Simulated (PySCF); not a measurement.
```yaml
atoms:
  - { symbol: C, position_ang: [3.0957, 0.7253, -2.0517] }
  - { symbol: C, position_ang: [2.5925, -0.2685, -1.5779] }
  - { symbol: C, position_ang: [1.9547, -1.4339, -0.9986] }
  - { symbol: P, position_ang: [0.4668, -1.0082, -0.0206] }
  - { symbol: O, position_ang: [0.7055, -0.2848, 1.2554] }
  - { symbol: O, position_ang: [-0.1624, -2.5033, 0.1620] }
  - { symbol: C, position_ang: [-0.6785, -0.1634, -1.1538] }
  - { symbol: C, position_ang: [-1.9165, 0.2317, -0.4153] }
  - { symbol: C, position_ang: [-3.1168, -0.3203, -0.5988] }
  - { symbol: H, position_ang: [3.5552, 1.6031, -2.4670] }
  - { symbol: H, position_ang: [2.6276, -1.9490, -0.2925] }
  - { symbol: H, position_ang: [1.6622, -2.1660, -1.7693] }
  - { symbol: H, position_ang: [-0.5841, -2.5682, 1.0291] }
  - { symbol: H, position_ang: [-0.8972, -0.8339, -1.9995] }
  - { symbol: H, position_ang: [-0.1360, 0.7174, -1.5368] }
  - { symbol: H, position_ang: [-1.7822, 0.9996, 0.3545] }
  - { symbol: H, position_ang: [-3.9817, -0.0039, -0.0104] }
  - { symbol: H, position_ang: [-3.2803, -1.1013, -1.3485] }
```

Geometry: PBE0-D3(BJ)/def2-SVP.

Computed with PBE0/pcSseg-1, SCF density, gas phase, non-relativistic (PySCF 2.14.0).

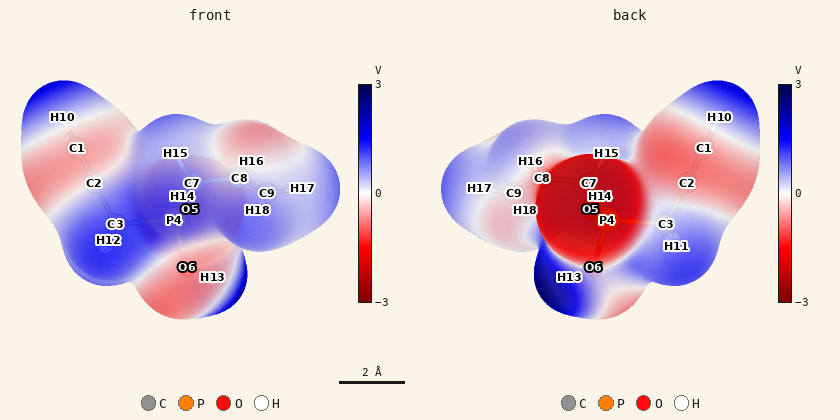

C₆H₉O₂P. The molecular electrostatic potential painted on the density surface at 0.002 e/bohr³, seen from the front and from behind; the colour scale runs from red (negative) to blue (positive).

Where is the surface potential most negative and most positive?

The most negative region (about −2.2 V) lies over O5, the most positive (about +2.5 V) over H13. O5 is a likely acceptor of a hydrogen bond.

How polar is the molecule by this calculation?

Its dipole moment is 2.61 D.

Timing: the PBE0/pcSseg-1 NMR shielding run behind this (18 atoms in its input) needed 40 s on one thread of Arm Neoverse V2, with a peak memory of 0.96 GiB. The host was shared with other jobs, which can slow a run.
